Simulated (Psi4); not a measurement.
# PBE0/cc-pVDZ run of C3H8O2 (SMILES COCCO)

What is the vertical ionisation energy of C3H8O2 at PBE0/cc-pVDZ? 

The calculation is run with Psi4 1.11.

1 further run of the same task is left out (it didn't finish). Runs told in other sessions of the task aren't counted.

## (1) Starting point

C3H8O2 has 13 atoms, charge 0, and is taken as a singlet. As SMILES, `COCCO`. The shape is that of a PBE0-D4/def2-TZVP optimisation. This is one conformer, not always the lowest.

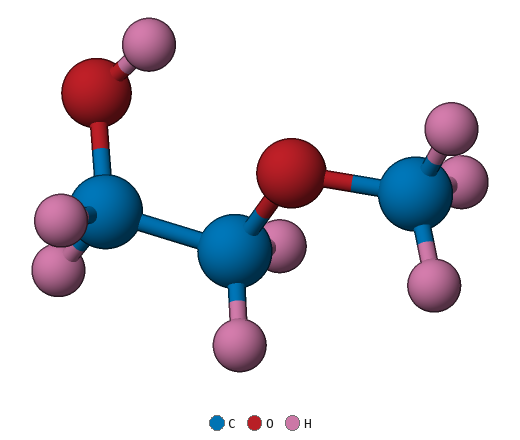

The structure, seen from a chosen angle (carbon blue, oxygen red, hydrogen pink).

## (2) A single-point energy at PBE0/cc-pVDZ

Input file input.dat:

```
memory 2.2 GB

molecule {
  C      1.859870     0.301110     0.541420
  O      0.471410     0.165640     0.667320
  C     -0.129670    -0.401870    -0.471200
  C     -1.621250    -0.366770    -0.257380
  O     -2.094040     0.949470    -0.106230
  H      2.347060    -0.673870     0.403880
  H      2.232680     0.755230     1.459700
  H      2.125030     0.943970    -0.309000
  H      0.135050     0.179330    -1.367270
  H      0.213720    -1.437560    -0.617840
  H     -2.126230    -0.795040    -1.126450
  H     -1.873050    -0.981630     0.618320
  H     -1.540560     1.362010     0.564740
  symmetry c1
}

set {
  basis                cc-pVDZ
  puream               true
  e_convergence        1e-09
  d_convergence        1e-08
  scf_type             pk
  dft_radial_points    99
  dft_spherical_points 590
}

E, wfn = energy('pbe0', return_wfn=True)
oeprop(wfn, 'MAYER_INDICES', 'MULLIKEN_CHARGES', 'DIPOLE')
```

Launch:

```sh
$ psi4 input.dat output.dat -n 1
```

output.dat:

```text
[...]
  Running in c1 symmetry.
[...]
  Nuclear repulsion =  194.033871838008366
[...]
  Multiplicity = 1
[...]
  Nalpha       = 21
  Nbeta        = 21
[...]
    Number of basis functions: 110
[...]
   @RKS iter   1:  -269.00498650091481   -3.18265e-01   6.56757e-03 DIIS/ADIIS
[...]
   @RKS iter  11:  -269.26223152537437   -5.40012e-12   5.47046e-09 DIIS
[...]
    Orbital Energies [Eh]
    ---------------------
    Doubly Occupied:
       1A    -19.226170     2A    -19.199983     3A    -10.276700
       4A    -10.274782     5A    -10.269153     6A     -1.079853
       7A     -1.038187     8A     -0.778623     9A     -0.696333
      10A     -0.626103    11A     -0.526663    12A     -0.507822
      13A     -0.500031    14A     -0.464401    15A     -0.424141
      16A     -0.422969    17A     -0.389768    18A     -0.343002
      19A     -0.333405    20A     -0.275574    21A     -0.272802
[...]
  @RKS Final Energy:  -269.26223152537437
   => Energetics <=
    Nuclear Repulsion Energy =            194.0338718380083662
    One-Electron Energy =                -751.1261373789776599
    Two-Electron Energy =                 315.3169305915955647
    DFT Exchange-Correlation Energy =     -27.4868965760006958
    Empirical Dispersion Energy =           0.0000000000000000
    VV10 Nonlocal Energy =                  0.0000000000000000
    Total Energy =                       -269.2622315253743750
[...]
 Multipole Moments:
 ------------------------------------------------------------------------------------
     Multipole            Electronic (a.u.)      Nuclear  (a.u.)        Total (a.u.)
 ------------------------------------------------------------------------------------
 L = 1.  Multiply by 2.5417464519 to convert [e a0] to [Debye]
 Dipole X            :         -2.9085996            3.6941913            0.7855917
 Dipole Y            :          1.4271299           -1.7444300           -0.3173001
 Dipole Z            :          0.9366853           -0.9750171           -0.0383318
 Magnitude           :                                                    0.8481173
[...]
  Mulliken Charges: (a.u.)
   Center  Symbol    Alpha    Beta     Spin     Total
       1     C     2.95938  2.95938  0.00000  0.08124
       2     O     4.17389  4.17389  0.00000 -0.34777
       3     C     2.96516  2.96516  0.00000  0.06967
       4     C     2.94157  2.94157  0.00000  0.11687
       5     O     4.14322  4.14322  0.00000 -0.28644
       6     H     0.48616  0.48616  0.00000  0.02767
       7     H     0.47524  0.47524  0.00000  0.04951
       8     H     0.48561  0.48561  0.00000  0.02878
       9     H     0.48637  0.48637  0.00000  0.02726
      10     H     0.48971  0.48971  0.00000  0.02057
      11     H     0.48056  0.48056  0.00000  0.03888
[...]
```

It took 65 s on 1 thread of Intel Xeon Platinum 8259CL at 2.50GHz (Skylake/Cascade Lake), shared host; peak memory 0.96 GiB.

## (3) The doublet cation: energy and gradient at UPBE0/cc-pVDZ

Input file input.inp:

```
memory 2200 mb

molecule molecule1 {
  1 2
  C      3.51464493     0.56901543     1.02313552
  O      0.89083579     0.31301424     1.26105204
  C     -0.24504079    -0.75942424    -0.89043895
  C     -3.06371848    -0.69309485    -0.48637771
  O     -3.95716209     1.79423826    -0.20074561
  H      4.43530060    -1.27342974     0.76322259
  H      4.21915372     1.42717786     2.75843322
  H      4.01572471     1.78384477    -0.58392537
  H      0.25520751     0.33888459    -2.58376584
  H      0.40387227    -2.71659469    -1.16754839
  H     -4.01799238    -1.50240786    -2.12868199
  H     -3.53955152    -1.85501186     1.16845546
  H     -2.91123648     2.57382588     1.06720393
  units bohr
  symmetry c1
}

set {
  basis cc-pVDZ
  reference uks
  puream true
  e_convergence 1e-09
  d_convergence 1e-08
  scf_type pk
  dft_radial_points 99
  dft_spherical_points 590
  maxiter 100
}

gradient("pbe0")
```

Launch:

```sh
$ psi4 -i input.inp -o input.out -n 1
```

input.out:

```text
[...]
  Running in c1 symmetry.
[...]
  Nuclear repulsion =  194.033871921301653
[...]
  Multiplicity = 2
[...]
  Nalpha       = 21
  Nbeta        = 20
[...]
    Number of basis functions: 110
[...]
   @UKS iter   1:  -268.70383754496487   -1.71157e-02   5.91391e-03 ADIIS/DIIS
[...]
   @UKS iter  21:  -268.90722516456259   -3.75167e-12   6.76012e-09 DIIS
[...]
   @S^2 Observed:                7.544710281E-01
[...]
    Orbital Energies [Eh]
    ---------------------
    Alpha Occupied:
       1A    -19.537640     2A    -19.491753     3A    -10.518517
       4A    -10.499048     5A    -10.491530     6A     -1.365856
       7A     -1.314529     8A     -1.024117     9A     -0.929310
      10A     -0.868174    11A     -0.772841    12A     -0.763015
      13A     -0.755565    14A     -0.708323    15A     -0.668473
      16A     -0.659701    17A     -0.625438    18A     -0.589887
      19A     -0.578188    20A     -0.556620    21A     -0.545476
    Alpha Virtual:
      22A     -0.134117    23A     -0.099993    24A     -0.086918
      25A     -0.069163    26A     -0.065921    27A     -0.039281
[...]
  @UKS Final Energy:  -268.90722516456259
   => Energetics <=
    Nuclear Repulsion Energy =            194.0338719213016532
    One-Electron Energy =                -740.7789564022166360
    Two-Electron Energy =                 305.0292904576196520
    DFT Exchange-Correlation Energy =     -27.1914311412672483
    Empirical Dispersion Energy =           0.0000000000000000
    VV10 Nonlocal Energy =                  0.0000000000000000
    Total Energy =                       -268.9072251645625897
  UHF NO Occupations:
  HONO-2 :   19  A 1.9996879
  HONO-1 :   20  A 1.9986415
[...]
 Multipole Moments:
 ------------------------------------------------------------------------------------
     Multipole            Electronic (a.u.)      Nuclear  (a.u.)        Total (a.u.)
 ------------------------------------------------------------------------------------
 L = 1.  Multiply by 2.5417464519 to convert [e a0] to [Debye]
 Dipole X            :         -2.7063351            3.6941913            0.9878562
 Dipole Y            :          1.3066546           -1.7444300           -0.4377754
 Dipole Z            :          0.8498662           -0.9750171           -0.1251509
 Magnitude           :                                                    1.0877362
[...]
  -Total Gradient:
     Atom            X                  Y                   Z
    ------   -----------------  -----------------  -----------------
       1       -0.007795204208    -0.012255560326    -0.013232575790
       2       -0.006032059572     0.018108264979     0.008160254337
       3        0.005675067084    -0.020318392949    -0.002414806201
       4        0.013824253397    -0.002624920077     0.003280809414
       5       -0.001267352763     0.018632298928     0.011575747888
       6        0.001134916730     0.005925991542     0.003076867975
       7        0.000204697884    -0.001848086359    -0.004035865069
       8        0.000601315572    -0.001846158400     0.007605701374
       9       -0.009047338326    -0.002174756798     0.002981503875
      10        0.002027217569     0.006475153989    -0.000731935281
      11        0.003870839716     0.001894879446     0.002170490938
      12        0.001897595512     0.000777965151    -0.008663464264
[...]
```

It took 2.7 min on 1 thread of Intel Xeon Platinum 8259CL at 2.50GHz (Skylake/Cascade Lake), shared host; peak memory 0.95 GiB.

## (4) Summary of results

At PBE0/cc-pVDZ:

| quantity | value |
| --- | --- |
| singlet C3H8O2: total energy | -269.26223 Eh |
| singlet C3H8O2: dipole moment | 2.16 D |
| singlet C3H8O2: HOMO energy | -7.42 eV |
| singlet C3H8O2: LUMO energy | 1.94 eV |
| singlet C3H8O2: HOMO–LUMO gap | 9.36 eV |
| doublet cation: total energy | -268.90723 Eh |
| doublet cation: HOMO energy (highest over α and β) | -13.22 eV |
| doublet cation: LUMO energy (lowest over α and β) | -11.88 eV |
| doublet cation: ⟨S²⟩ | 0.754 |
| doublet cation: largest force on an atom | 1.130 eV/Å |
| vertical ionisation energy (to the doublet cation) | 9.660 eV |

What this shows: Removing an electron at fixed nuclei costs 9.66 eV (932 kJ/mol). −ε(HOMO) before ionisation, 7.42 eV, is 2.24 eV below this ionisation energy. Mulliken charges (singlet C3H8O2) run from -0.35 on O2 to +0.15 on H13.
